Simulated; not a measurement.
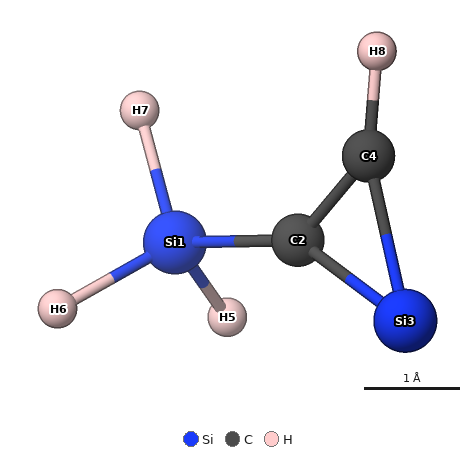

*The input geometry (ball-and-stick view, seen at a tilt; atoms are numbered from 1 in the order of the input).*

# Run report: C$_{2}$H$_{4}$Si$_{2}$, nudged elastic band

The run: nudged elastic band of C$_{2}$H$_{4}$Si$_{2}$. Method and program: RKS revPBE/cc-pVDZ.

One setting was made poor on purpose. It belongs to a series of runs on one base structure; here: band between the two ends. Figures and captions count atoms from 1; the log counts them from 0 in places.

## The program's output
```
Engine: dft, aarch64-unknown-linux-gnu
Functional definition: revPBE
  parameter kappa = 1.245
  parameter beta = 0.06672455060314922
  exchange = pbe_x(kappa = kappa, mu = beta*pi^2/3)
  correlation = pbe_c(beta = beta)
1068 factors; their error is unknown
mean field evaluation 1: about -17879.3238 eV, gradient 5.4e1 eV
mean field evaluation 2: about -17821.9149 eV, gradient 1.3e2 eV
mean field evaluation 4: about -17887.7665 eV, gradient 9.9e0 eV
mean field evaluation 8: about -17888.1226 eV, gradient 2.0e-1 eV
mean field evaluation 16: about -17888.0953 eV, gradient 1.2e-4 eV
mean field -17888.09528357 eV, -657.3753766847 hartree, gradient 3.1e-5 eV, S^2 0.000000; 0 other end points of the search recorded, 0 dependent functions left out
the calculation of the forces begins
reference -17888.09533123 eV, -657.3753784361 hartree; 22, 22 occupied and 62, 62 virtual orbitals, 1068 factors
1068 factors; their error is unknown
mean field evaluation 32: about -17888.0953 eV, gradient 6.1e-4 eV
mean field -17888.09528134 eV, -657.3753766027 hartree, gradient 1.4e-5 eV, S^2 0.000000; 0 other end points of the search recorded, 0 dependent functions left out
[... from here on the field's lines of each further geometry are left out, up to the last ...]
NEB iter   1: max|band force component| = 2.218e0 eV/Å  barrier→ = 0.3421 eV  barrier← = 0.3421 eV  Δτ_max = 0.1225 Å  (248 SCF iters)
NEB iter   2: max|band force component| = 1.057e0 eV/Å  barrier→ = 0.0576 eV  barrier← = 0.0576 eV  Δτ_max = 0.0462 Å  (207 SCF iters)
the calculation of the forces begins
reference -17888.09200255 eV, -657.3752561094 hartree; 22, 22 occupied and 62, 62 virtual orbitals, 1068 factors
1068 factors; their error is unknown
mean field evaluation 384: about -17822.0265 eV, gradient 1.3e2 eV
mean field -17888.07196404 eV, -657.3745197080 hartree, gradient 8.5e-6 eV, S^2 0.000000; 1 other end points of the search recorded, 0 dependent functions left out
the calculation of the forces begins
reference -17888.07201021 eV, -657.3745214046 hartree; 22, 22 occupied and 62, 62 virtual orbitals, 1068 factors
NEB iter   3: max|band force component| = 2.173e-1 eV/Å  barrier→ = 0.0233 eV  barrier← = 0.0233 eV  CI = image 4  Δτ_max = 0.0000 Å  (410 SCF iters)
```

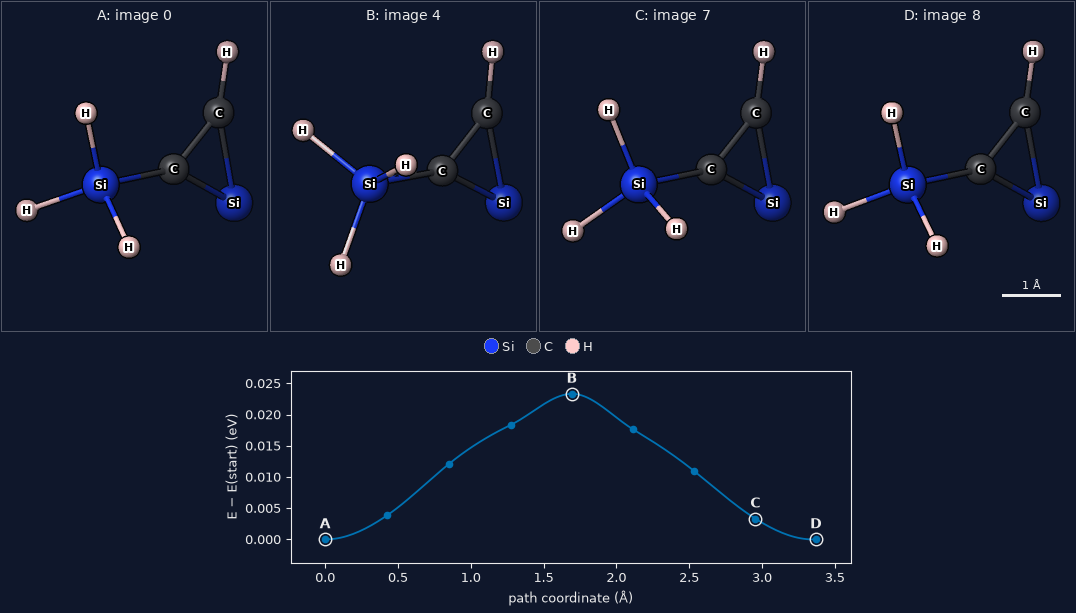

*Images of the last band (counted from 0; ball-and-stick, seen at a tilt) above the energy along the path; the line is a cubic interpolation that uses the forces.*

The highest image is number 4, 0.023 eV above the start and 0.023 eV above the end (the climbing image); start and end have the same energy. The path is 3.37 Å long. The band converged in 3 iterations.

```
Total energy: -17888.07201021 eV, -657.3745214046 hartree
Atom 0 at     0.546457     1.025596     0.475023 Å, force     0.023501    -0.000197    -0.002555 eV/Å
Atom 1 at    -0.332801    -0.277835    -0.570346 Å, force    -0.119698    -0.020388    -0.020088 eV/Å
Atom 2 at    -1.193114    -0.941366    -2.122163 Å, force    -0.011538     0.041705     0.046861 eV/Å
Atom 3 at    -0.743763    -1.574399    -0.436200 Å, force     0.193973    -0.081584    -0.063358 eV/Å
Atom 4 at     1.918017     0.512867     0.854499 Å, force    -0.005754     0.019733     0.014133 eV/Å
Atom 5 at     0.694089     2.320196    -0.285434 Å, force     0.000789    -0.006225     0.006872 eV/Å
Atom 6 at    -0.254577     1.277337     1.733609 Å, force     0.019072    -0.000595    -0.012818 eV/Å
Atom 7 at    -0.634309    -2.342407     0.351002 Å, force    -0.100344     0.047551     0.030953 eV/Å
Dipole moment:     0.052334    -0.052306     0.157170 e Å
this run last wrote the band of iteration 3 to [file]
```

## The last band as extended XYZ (Å, eV, eV/Å)
```
8
Properties=species:S:1:pos:R:3:forces:R:3 image=0 energy=-17888.09528
Si    0.5952    0.9903    0.4925    0.0044   0.0025   0.0008
C    -0.1578   -0.3836   -0.5576    0.0004   0.0007  -0.0007
Si   -0.4503   -1.2749   -2.2028   -0.0002   0.0008   0.0066
C    -0.9554   -1.4834   -0.4279   -0.0064  -0.0074  -0.0006
H     2.0988    0.9144    0.3738   -0.0033  -0.0009  -0.0002
H     0.1317    2.3208   -0.0510   -0.0011  -0.0040   0.0015
H     0.2057    0.8847    1.9509   -0.0005   0.0006  -0.0016
H    -1.4679   -1.9683    0.4222    0.0068   0.0076  -0.0056
8
Properties=species:S:1:pos:R:3:forces:R:3 image=1 energy=-17888.09144
Si    0.5765    1.0027    0.4876   -0.0038   0.0247   0.0100
C    -0.2041   -0.3514   -0.5675   -0.0067  -0.0313  -0.0146
Si   -0.6249   -1.1751   -2.2194    0.0338   0.0425  -0.1463
C    -0.8999   -1.5176   -0.4243   -0.0010  -0.0134   0.1415
H     2.0725    0.7982    0.4854    0.0109  -0.0126  -0.0109
H     0.2720    2.3486   -0.1212   -0.0088   0.0127  -0.0095
H     0.0799    0.9836    1.9162   -0.0036  -0.0179   0.0060
H    -1.2721   -2.0891    0.4433   -0.0207  -0.0047   0.0239
8
Properties=species:S:1:pos:R:3:forces:R:3 image=2 energy=-17888.08320
Si    0.5615    1.0145    0.4825   -0.0142   0.0088   0.0001
C    -0.2487   -0.3223   -0.5725   -0.0226  -0.0220  -0.0547
Si   -0.8119   -1.0868   -2.2104    0.0225   0.0887  -0.2193
C    -0.8420   -1.5433   -0.4250    0.0367  -0.0393   0.1930
H     2.0302    0.6895    0.6001    0.0392  -0.0138  -0.0026
H     0.4137    2.3579   -0.1822   -0.0098   0.0387  -0.0175
H    -0.0399    1.0794    1.8675   -0.0068  -0.0168   0.0237
H    -1.0629   -2.1890    0.4399   -0.0450  -0.0442   0.0773
8
Properties=species:S:1:pos:R:3:forces:R:3 image=3 energy=-17888.07696
Si    0.5514    1.0219    0.4783   -0.0059  -0.0025  -0.0141
C    -0.2922   -0.2980   -0.5732   -0.0518  -0.0072  -0.0653
Si   -1.0044   -1.0065   -2.1782   -0.0042   0.0796  -0.1190
C    -0.7863   -1.5629   -0.4298    0.0750  -0.0568   0.1032
H     1.9777    0.5943    0.7225    0.0446  -0.0087   0.0130
H     0.5542    2.3465   -0.2373   -0.0034   0.0444  -0.0159
H    -0.1511    1.1771    1.8065   -0.0086  -0.0078   0.0276
H    -0.8493   -2.2723    0.4112   -0.0458  -0.0410   0.0705
8
Properties=species:S:1:pos:R:3:forces:R:3 image=4 energy=-17888.07196
Si    0.5465    1.0256    0.4750    0.0235  -0.0002  -0.0026
C    -0.3328   -0.2778   -0.5703   -0.1197  -0.0204  -0.0201
Si   -1.1931   -0.9414   -2.1222   -0.0115   0.0417   0.0469
C    -0.7438   -1.5744   -0.4362    0.1940  -0.0816  -0.0634
H     1.9180    0.5129    0.8545   -0.0058   0.0197   0.0141
H     0.6941    2.3202   -0.2854    0.0008  -0.0062   0.0069
H    -0.2546    1.2773    1.7336    0.0191  -0.0006  -0.0128
H    -0.6343   -2.3424    0.3510   -0.1003   0.0476   0.0310
8
Properties=species:S:1:pos:R:3:forces:R:3 image=5 energy=-17888.07768
Si    0.5435    1.0231    0.4817    0.0282   0.0072  -0.0168
C    -0.3820   -0.2653   -0.5395   -0.0731  -0.0213  -0.0306
Si   -1.4075   -0.8717   -2.0105   -0.0544   0.0835  -0.0797
C    -0.6818   -1.5964   -0.4721    0.1132  -0.0475   0.0501
H     1.8623    0.4605    0.9607    0.0085   0.0033   0.0232
H     0.8020    2.2623   -0.3362    0.0072   0.0193  -0.0069
H    -0.3006    1.3920    1.6791   -0.0103  -0.0030   0.0057
H    -0.4358   -2.4045    0.2368   -0.0194  -0.0415   0.0550
8
Properties=species:S:1:pos:R:3:forces:R:3 image=6 energy=-17888.08437
Si    0.5433    1.0191    0.4917    0.0309   0.0129  -0.0103
C    -0.4249   -0.2612   -0.4981   -0.0586  -0.0348  -0.0106
Si   -1.6097   -0.8179   -1.8643   -0.1186   0.1138  -0.1332
C    -0.6352   -1.6109   -0.5132    0.1428  -0.0438   0.0918
H     1.8114    0.4286    1.0668   -0.0020  -0.0003   0.0176
H     0.8974    2.1915   -0.3882    0.0075   0.0102  -0.0052
H    -0.3326    1.5053    1.6227   -0.0111  -0.0056  -0.0027
H    -0.2497   -2.4545    0.0825    0.0091  -0.0526   0.0526
8
Properties=species:S:1:pos:R:3:forces:R:3 image=7 energy=-17888.09196
Si    0.5398    1.0141    0.5058    0.0227   0.0162  -0.0056
C    -0.4657   -0.2629   -0.4501   -0.0293  -0.0378   0.0099
Si   -1.7924   -0.7856   -1.6945   -0.0990   0.0731  -0.0739
C    -0.5917   -1.6184   -0.5614    0.1146  -0.0294   0.0493
H     1.7556    0.4057    1.1699   -0.0066  -0.0028   0.0078
H     0.9846    2.1046   -0.4377    0.0033   0.0021  -0.0021
H    -0.3503    1.6213    1.5649   -0.0068  -0.0075  -0.0071
H    -0.0798   -2.4788   -0.0967    0.0011  -0.0138   0.0218
8
Properties=species:S:1:pos:R:3:forces:R:3 image=8 energy=-17888.09528
Si    0.5340    1.0101    0.5217   -0.0020   0.0029  -0.0001
C    -0.5025   -0.2702   -0.3971   -0.0002  -0.0014  -0.0022
Si   -1.9502   -0.7803   -1.5064    0.0079  -0.0024   0.0051
C    -0.5507   -1.6164   -0.6167   -0.0025  -0.0038  -0.0002
H     1.6914    0.3882    1.2721    0.0008  -0.0001  -0.0004
H     1.0692    2.0035   -0.4821   -0.0018  -0.0030   0.0034
H    -0.3578    1.7377    1.4993    0.0021  -0.0014  -0.0031
H     0.0665   -2.4727   -0.2909   -0.0042   0.0092  -0.0026
```

This output came from the following input.

## The input
```yaml
crystal:
  periodic: [false, false, false]
  atoms:
    - { symbol: Si, position_ang: [0.595199, 0.990323, 0.492473] }
    - { symbol: C, position_ang: [-0.157765, -0.383614, -0.557604] }
    - { symbol: Si, position_ang: [-0.450342, -1.274929, -2.20281] }
    - { symbol: C, position_ang: [-0.955383, -1.483409, -0.427909] }
    - { symbol: H, position_ang: [2.098795, 0.914365, 0.373849] }
    - { symbol: H, position_ang: [0.131657, 2.320787, -0.051026] }
    - { symbol: H, position_ang: [0.205736, 0.884745, 1.950856] }
    - { symbol: H, position_ang: [-1.467898, -1.968279, 0.422161] }
basis:
  gaussian: { orbitals: cc-pVDZ }
hamiltonian:
  xc: revpbe
neb:
  order_check: false
  images: 7
  f_tol: 0.5
  max_iterations: 60
  final_atoms:
    - { symbol: Si, position_ang: [0.53403594, 1.01009907, 0.52166789] }
    - { symbol: C, position_ang: [-0.50246282, -0.27016587, -0.3970875] }
    - { symbol: Si, position_ang: [-1.95018923, -0.78032448, -1.50643082] }
    - { symbol: C, position_ang: [-0.55065734, -1.61637249, -0.61668642] }
    - { symbol: H, position_ang: [1.69135811, 0.38818411, 1.27213399] }
    - { symbol: H, position_ang: [1.06915617, 2.0035311, -0.48206632] }
    - { symbol: H, position_ang: [-0.35775035, 1.73774666, 1.4993165] }
    - { symbol: H, position_ang: [0.06650855, -2.47270909, -0.29085732] }
  initial_path:
    images:
      - { positions_ang: [[0.595199, 0.990323, 0.492473], [-0.157765, -0.383614, -0.557604], [-0.450342, -1.274929, -2.20281], [-0.955383, -1.483409, -0.427909], [2.098795, 0.914365, 0.373849], [0.131657, 2.320787, -0.051026], [0.205736, 0.884745, 1.950856], [-1.467898, -1.968279, 0.422161]] }
      - { positions_ang: [[0.57651243, 0.99462371, 0.49477503], [-0.20497068, -0.35076327, -0.55927758], [-0.65434597, -1.1866638, -2.17934696], [-0.88453167, -1.50107281, -0.43344309], [2.02878953, 0.79653316, 0.5033103], [0.27753969, 2.29546767, -0.1144731], [0.09309746, 1.00033278, 1.89022021], [-1.2320918, -2.04846845, 0.39822518]] }
      - { positions_ang: [[0.55782586, 0.99892441, 0.49707707], [-0.25217637, -0.31791254, -0.56095116], [-0.85834993, -1.09839859, -2.15588391], [-0.81368034, -1.51873661, -0.43897718], [1.95878407, 0.67870131, 0.6327716], [0.42342237, 2.27014835, -0.17792021], [-0.01954108, 1.11592056, 1.82958443], [-0.99628559, -2.12865789, 0.37428937]] }
      - { positions_ang: [[0.5391393, 1.00322512, 0.4993791], [-0.29938205, -0.28506181, -0.56262474], [-1.0623539, -1.01013339, -2.13242087], [-0.742829, -1.53640042, -0.44451127], [1.8887786, 0.56086947, 0.7622329], [0.56930506, 2.24482902, -0.24136731], [-0.13217962, 1.23150834, 1.76894864], [-0.76047939, -2.20884734, 0.35035355]] }
      - { positions_ang: [[0.52045273, 1.00752583, 0.50168113], [-0.34658773, -0.25221108, -0.56429832], [-1.26635786, -0.92186818, -2.10895783], [-0.67197767, -1.55406422, -0.45004535], [1.81877314, 0.44303763, 0.8916942], [0.71518774, 2.2195097, -0.30481442], [-0.24481816, 1.34709612, 1.70831286], [-0.52467318, -2.28903679, 0.32641773]] }
      - { positions_ang: [[0.52384853, 1.00816914, 0.50667782], [-0.38555651, -0.25669977, -0.52249561], [-1.4373157, -0.88648226, -1.95832607], [-0.64164759, -1.56964129, -0.49170562], [1.78691938, 0.42932425, 0.98680414], [0.80367985, 2.16551505, -0.34912739], [-0.27305121, 1.44475875, 1.65606377], [-0.37687775, -2.33495486, 0.17209897]] }
      - { positions_ang: [[0.52724433, 1.00881245, 0.51167451], [-0.42452528, -0.26118847, -0.48069291], [-1.60827355, -0.85109633, -1.80769432], [-0.61131751, -1.58521836, -0.53336589], [1.75506562, 0.41561087, 1.08191409], [0.89217195, 2.1115204, -0.39344037], [-0.30128426, 1.54242139, 1.60381468], [-0.22908232, -2.38087294, 0.01778021]] }
      - { positions_ang: [[0.53064013, 1.00945576, 0.5166712], [-0.46349405, -0.26567717, -0.43889021], [-1.77923139, -0.81571041, -1.65706257], [-0.58098743, -1.60079542, -0.57502615], [1.72321187, 0.40189749, 1.17702404], [0.98066406, 2.05752575, -0.43775334], [-0.32951731, 1.64008403, 1.55156559], [-0.08128689, -2.42679102, -0.13653855]] }
      - { positions_ang: [[0.53403594, 1.01009907, 0.52166789], [-0.50246282, -0.27016587, -0.3970875], [-1.95018923, -0.78032448, -1.50643082], [-0.55065734, -1.61637249, -0.61668642], [1.69135811, 0.38818411, 1.27213399], [1.06915617, 2.0035311, -0.48206632], [-0.35775035, 1.73774666, 1.4993165], [0.06650855, -2.47270909, -0.29085732]] }
```

Launch command:
```bash
dft run input.yaml --threads 1 --pin off --max-ram 2048MiB --backend cpu --events-out ev --progress --plain --runs-dir out
```

## Results in brief

- outcome: converged
- highest image above the start: 0.023 eV
- highest image above the end: 0.023 eV
- hardware: 1 thread of Arm Neoverse V1, 24 GiB of memory available, shared host
- wall time: 73 s
- peak memory: 0.12 GiB

A deliberately poor setting: loose force. Whether the highest image is a saddle point, and of what order, was not checked.
